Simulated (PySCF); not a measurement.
# C2H8GdO2 (Gd(MeOH)23+): the cost of one run

Method: BP86, Gd lcecp-1-SVP with ECP53, O def2-SVP, H def2-SVP, C def2-SVP; scalar-relativistic core potentials, no spin–orbit coupling; program: PySCF 2.14.0.

1 further run of the same task is left out (for a known fault of the program).

### Step 1. The system as given

13 atoms, charge 3, spin multiplicity 1.

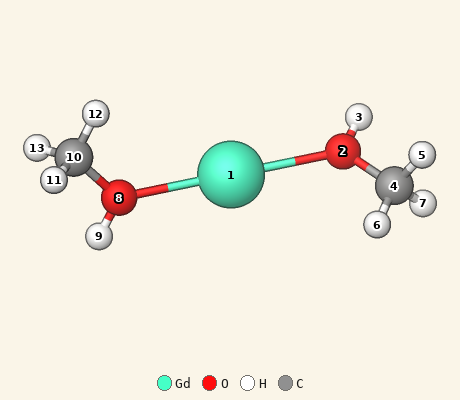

As it starts; gadolinium teal, oxygen red, hydrogen white, carbon grey; atoms are numbered from 1 in the order of the file.

Geometry (Å):

```xyz
13
charge 3, multiplicity 1
Gd    0.0000    0.0000    0.0000
O     0.0000    0.0000    2.4725
H    -0.4000   -0.6928    3.0225
C     0.5750    0.9959    3.3225
H     1.3369    0.5356    3.9515
H     1.0286    1.7816    2.7183
H    -0.2046    1.4256    3.9515
O     0.0000    0.0000   -2.4725
H    -0.4000    0.6928   -3.0225
C     0.5750   -0.9959   -3.3225
H     1.3369   -0.5356   -3.9515
H     1.0286   -1.7816   -2.7183
H    -0.2046   -1.4256   -3.9515
```

Formal oxidation states: Gd +3. Each metal's 7 4f electrons lie in its core potential, so multiplicities, spins and levels count the valence alone.

### Step 2. SCF at the start, singlet

run.py (the lines that set the calculation)

```python
mol = gto.M(atom='''
Gd     0.00000     0.00000     0.00000
O      0.00000     0.00000     2.47250
H     -0.40000    -0.69280     3.02250
C      0.57500     0.99590     3.32250
H      1.33690     0.53560     3.95150
H      1.02860     1.78160     2.71830
H     -0.20460     1.42560     3.95150
O      0.00000     0.00000    -2.47250
H     -0.40000     0.69280    -3.02250
C      0.57500    -0.99590    -3.32250
H      1.33690    -0.53560    -3.95150
H      1.02860    -1.78160    -2.71830
H     -0.20460    -1.42560    -3.95150''',
    basis={'Gd': 'lcecp-1-SVP', 'O': 'def2-SVP', 'H': 'def2-SVP', 'C': 'def2-SVP'},
    ecp={'Gd': 'lcecp-1-SVP'},
    charge=3, spin=0)
mf = dft.RKS(mol, xc='B88,P86')
mf.grids.atom_grid = (50, 194)  # f atoms: unpruned, at least (60, 302)
mf = mf.density_fit()  # fitting sets: Gd AutoAux, O def2-universal-JKFIT, H def2-universal-JKFIT, C def2-universal-JKFIT
mf.conv_tol = 1e-08; mf.max_cycle = 55
mf.kernel(dm0)  # dm0: free metal ions and neutral atoms
```

Command:

```sh
> OMP_NUM_THREADS=2 python run.py
```

Q: Estimate wall time and peak memory on 2 threads of AMD EPYC 7R43 (Zen 3), shared host.

About 6.9 s, with a peak of 0.81 GiB.
